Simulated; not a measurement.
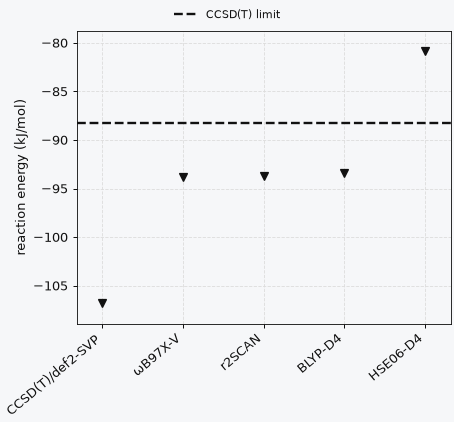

Electronic reaction energy of GaBGeH₆O (O[BH][GaH][GeH3]) + H₂O (O) → GaGeH₅O ([OH][GaH][GeH3]) + BH₃O (BO) (SMILES in brackets) at several levels (functionals in def2-TZVPP unless a basis is named), isolated molecules at PBE0-D4 triple-zeta geometries, minima by their frequencies, no zero-point or thermal terms. The line is frozen-core CCSD(T) at the basis limit (MP2 extrapolated from triple and quadruple zeta, plus CCSD(T) less MP2 in a smaller set). No dispersion term is added to r2SCAN. The distance of CCSD(T)/def2-SVP to the limit includes basis error. The limit lies 4.2 kJ/mol from CCSD(T)/def2-TZVPP, so the line itself is uncertain by a part of that.

**What range do the values span, the line included?**

From −106.8 kJ/mol (CCSD(T)/def2-SVP) to −80.9 kJ/mol (HSE06-D4).

**Give the values.**

| level | kJ/mol | less CCSD(T) limit |
| --- | --- | --- |
| CCSD(T)/def2-SVP | −106.8 | −18.6 |
| ωB97X-V | −93.9 | −5.6 |
| r2SCAN | −93.7 | −5.5 |
| BLYP-D4 | −93.4 | −5.2 |
| HSE06-D4 | −80.9 | 7.4 |
| CCSD(T) limit | −88.3 | 0.0 |

Note: no scalar relativity up to krypton; outer-core shells are correlated without core-valence functions, which makes the correlated values less sure; one conformer of each flexible molecule.
